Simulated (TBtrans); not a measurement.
# Eigenchannels: C₅ chain between two Pt chains

The transmission of a C₅ chain between two Pt chains is taken apart here into eigenchannels, independent ways through the junction (PBE in SIESTA and TBtrans, DZP basis). They are numbered by size at each energy, so that one number can stand for different waves at different energies. Spin–orbit coupling is left out. Both spins are treated alike.

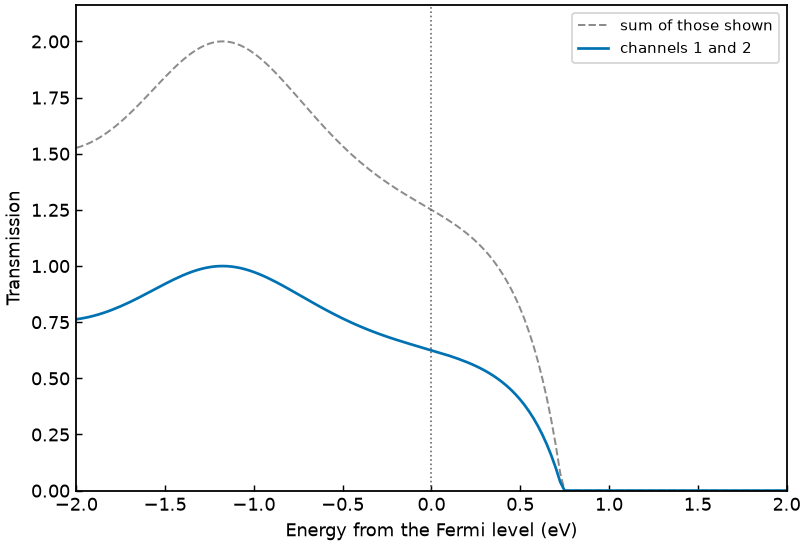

At the Fermi level channel 1, channel 2 and channel 3 pass 0.62, 0.62 and 0.00 of an electron wave for each spin. In this window channel 2 passes more than a tenth only up to 0.70 eV. The leads are straight, evenly spaced chains, which a free chain of such atoms needn't be.

Values given without a source come from calculations.

Run time: 3.8 s on 2 MPI ranks of Intel Xeon Platinum 8375C at 2.90GHz (Ice Lake), shared host (TBtrans, transmission, PBE, Pt12C5, 17 atoms, k-mesh 1×1×2, basis DZP, transverse mesh 1×1). The earlier runs whose files it reads are not counted.
